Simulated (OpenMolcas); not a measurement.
**BBrF (SMILES F[B]Br): UBHLYP/ANO-R3 (sfX2C, RICD fitting)**

Aim: the vertical doublet–quartet gap of BBrF at UBHLYP/ANO-R3 (sfX2C, RICD fitting), from 2 runs. 

The calculation is run with OpenMolcas 26.06.

## Step 1: The molecule

BBrF has 3 atoms, charge 0, and is taken as a doublet. SMILES: `F[B]Br`. Geometry: relaxed at GFN2-xTB.

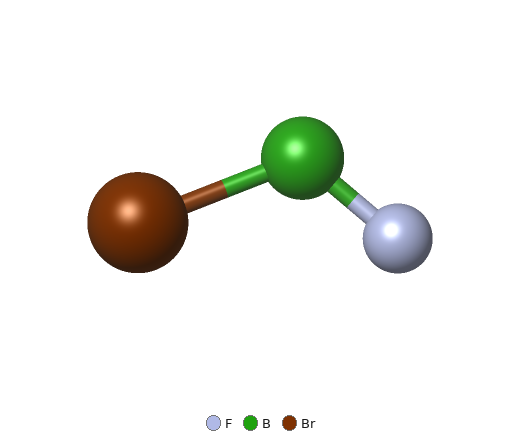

Viewed from a chosen angle; fluorine light blue, boron green, bromine brown.

## Step 2: Energy and forces at UBHLYP/ANO-R3 (sfX2C, RICD fitting)

Input file job.inp:

```
* BBrF Kohn-Sham DFT
&gateway
coord
3
bohr
F     -0.67355508     2.34516902    -0.12895491
B      0.82178520     0.47585194     0.50682455
Br    -0.14823012    -2.82102095    -0.37786964
basis=ANO-R3
group=NoSym
ricd
rx2c
&seward
expert
&scf
uhf
spin=2
ksdft=HYB_GGA_XC_BHANDHLYP
prorbitals=1 1
&alaska
```

Run with:

```
$ export MOLCAS_MEM=1860
$ pymolcas job.inp > job.log
```

Standard output, shortened:

```text
--- Start Module: gateway ---
[...]
--- Stop Module: gateway /rc=_RC_ALL_IS_WELL_ ---
[...]
 ###    WARNING:  EXPERT option is ON!                                       ###
 ###############################################################################
               SEWARD will generate:
[...]
      Basis functions          162
[...]
--- Start Module: scf ---
[...]
       Convergence after  12 Iterations
[...]
::    Total KS-DFT energy                           -2731.1281663694
[...]
      Total spin, S                                     0.5015272044
[...]
      Total electronic charge=   49.000000
      Total            charge=   -0.000000
[...]
      Dipole Moment (debye):
      Origin of the operator (angstrom)=   -0.0750   -0.8397   -0.1297
                   X=  2.0587E-01               Y= -2.1514E-01               Z=  9.1953E-02           Total=  3.1165E-01
      Quadrupole Moment (debye*angstrom):
[...]
--- Stop Module: scf /rc=_RC_ALL_IS_WELL_ ---
[...]
--- Start Module: alaska ---
[...]
 *              Molecular gradients               *
 **************************************************
  Irreducible representation: a
 ------------------------------------------------------------------------------------------
                              X                       Y                       Z
 ------------------------------------------------------------------------------------------
  F1               -1.31524761712445E-02    6.13512697881546E-03   -6.67148388956074E-03
  B2                1.42549956132427E-02   -1.83335151988526E-02    6.00708261506888E-03
  BR3              -1.10251944204443E-03    1.21983882206713E-02    6.64401274359960E-04
 ------------------------------------------------------------------------------------------
--- Stop Module: alaska /rc=_RC_ALL_IS_WELL_ ---
[...]
```

It took 2 min on 1 thread of Arm Neoverse N1, shared host; peak memory 0.78 GiB.

## Step 3: The quartet, same level

Input file job.inp:

```
&gateway
coord
3
bohr
F     -0.67355508     2.34516902    -0.12895491
B      0.82178520     0.47585194     0.50682455
Br    -0.14823012    -2.82102095    -0.37786964
basis = ANO-R3
group = NoSym
ricd
rx2c
&seward
expert
&scf
uhf
spin = 4
ksdft = HYB_GGA_XC_BHANDHLYP
prorbitals = 1 1
&alaska
```

Run with:

```
$ export MOLCAS_MEM=1860
$ pymolcas job.inp > job.log
```

Standard output, shortened:

```text
--- Start Module: gateway ---
[...]
--- Stop Module: gateway /rc=_RC_ALL_IS_WELL_ ---
[...]
 ###    WARNING:  EXPERT option is ON!                                       ###
 ###############################################################################
               SEWARD will generate:
[...]
      Basis functions          162
[...]
--- Start Module: scf ---
[...]
       Convergence after  19 Iterations
[...]
::    Total KS-DFT energy                           -2730.9073404857
[...]
      Total spin, S                                     1.5014901783
[...]
      Total electronic charge=   49.000000
      Total            charge=   -0.000000
[...]
      Dipole Moment (debye):
      Origin of the operator (angstrom)=   -0.0750   -0.8397   -0.1297
                   X= -7.9413E-01               Y= -3.8381E+00               Z= -8.4357E-01           Total=  4.0091E+00
      Quadrupole Moment (debye*angstrom):
[...]
--- Stop Module: scf /rc=_RC_ALL_IS_WELL_ ---
[...]
--- Start Module: alaska ---
[...]
 *              Molecular gradients               *
 **************************************************
  Irreducible representation: a
 ------------------------------------------------------------------------------------------
                              X                       Y                       Z
 ------------------------------------------------------------------------------------------
  F1                2.68023561754216E-02   -1.87053800942500E-02    1.29456283364227E-02
  B2               -5.25724847796223E-02   -4.61415675687640E-02   -3.40675296954664E-02
  BR3               2.57701286042198E-02    6.48469476642575E-02    2.11219013587334E-02
 ------------------------------------------------------------------------------------------
--- Stop Module: alaska /rc=_RC_ALL_IS_WELL_ ---
[...]
```

Wall time 2.8 min (1 thread of Arm Neoverse N1, shared host); peak memory 0.78 GiB.

## Step 4: Summary of results

Level: UBHLYP/ANO-R3 (sfX2C, RICD fitting).

```
                                        quantity           value
                           doublet: total energy  -2731.12817 Eh
                          doublet: dipole moment          0.31 D
     doublet: HOMO energy (highest over α and β)        -8.09 eV
      doublet: LUMO energy (lowest over α and β)        -1.67 eV
                                   doublet: ⟨S²⟩           0.753
               doublet: largest force on an atom      1.233 eV/Å
                           quartet: total energy  -2730.90734 Eh
                          quartet: dipole moment          4.01 D
     quartet: HOMO energy (highest over α and β)        -4.36 eV
                                   quartet: ⟨S²⟩           3.756
               quartet: largest force on an atom      4.001 eV/Å
vertical energy of the quartet above the doublet        6.009 eV
```

At this shape the quartet lies 6.01 eV (139 kcal/mol) above the doublet. The largest force (doublet) is 1.23 eV/Å: the shape isn't a stationary point for this species at this level.
